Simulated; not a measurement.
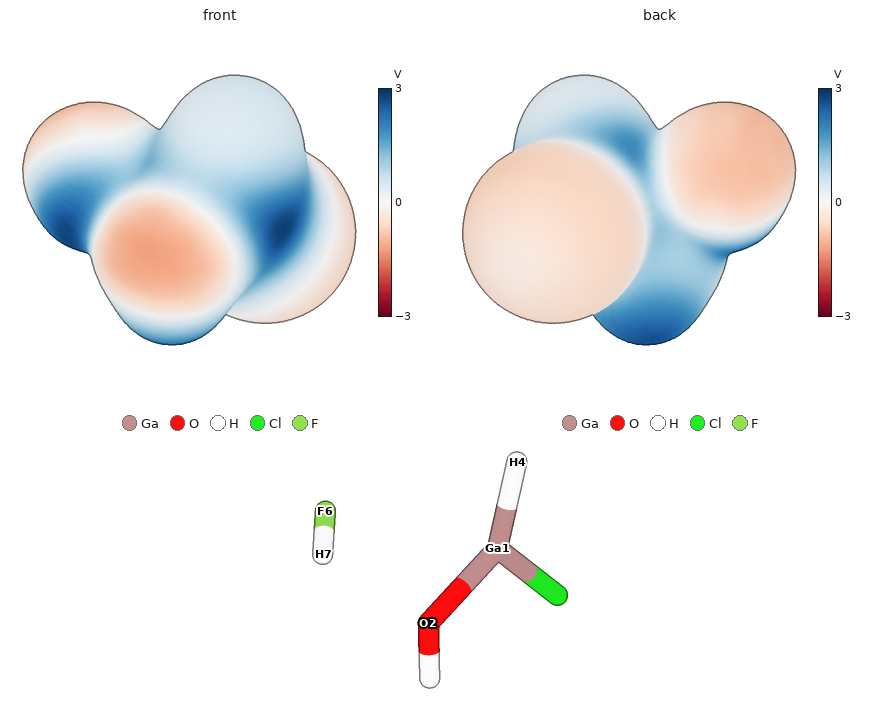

ClGaH$_{2}$O···HF. The molecular electrostatic potential painted on the density surface at 0.002 e/bohr³, seen from the front and from behind; the colour scale runs from red (negative) to blue (positive). The bare structure is drawn below in the same view.

Theory: RKS PBE0-D4/def2-SVP.

Input

```
crystal:
  periodic: [false, false, false]
  atoms:
    - { symbol: Ga, position_ang: [0.0, 0.0, 0.0] }
    - { symbol: O, position_ang: [0.0, 0.0, 2.14] }
    - { symbol: H, position_ang: [-0.9095, -0.2814, 2.4771] }
    - { symbol: H, position_ang: [1.3596, 0.0, -0.785] }
    - { symbol: Cl, position_ang: [-1.9398, 0.0, -1.12] }
    - { symbol: F, position_ang: [0.0896, 1.8959, 0.6306] }
    - { symbol: H, position_ang: [0.0595, 1.2585, 1.7126] }
basis:
  gaussian: { orbitals: def2-SVP }
hamiltonian:
  xc: pbe0
  dispersion: d4
relax:
  f_tol: 0.15
  max_steps: 25
  restrain:
    - { distance: [0, 5], at: 2.9, k: 30.0 }
    - { distance: [6, 1], at: 2.21, k: 30.0 }
    - { distance: [0, 1], at: 1.79, k: 30.0 }
    - { distance: [6, 5], at: 0.92, k: 30.0 }
output:
  orbitals: {}
```

Run with:

```sh
dft run input.yaml --threads 2 --pin off --max-ram 3072MiB --backend cpu --events-out ev --progress --plain --runs-dir out
```

The fields are those of the run's last geometry, not of the input's.

**Describe the electrostatic potential map.**

The most negative region (about −1.2 V, or −28 kcal/mol for a unit charge) lies over O2, the most positive (about +2.7 V, or +62 kcal/mol for a unit charge) over Ga1 and H7. O2 is a likely acceptor of a hydrogen bond.

Run time: the PBE0-D4/def2-SVP relaxation behind this (7 atoms in its input) needed 27 s on 2 threads of Arm Neoverse V1, with a peak memory of 0.2 GiB. The host was shared, and the program was a development build.
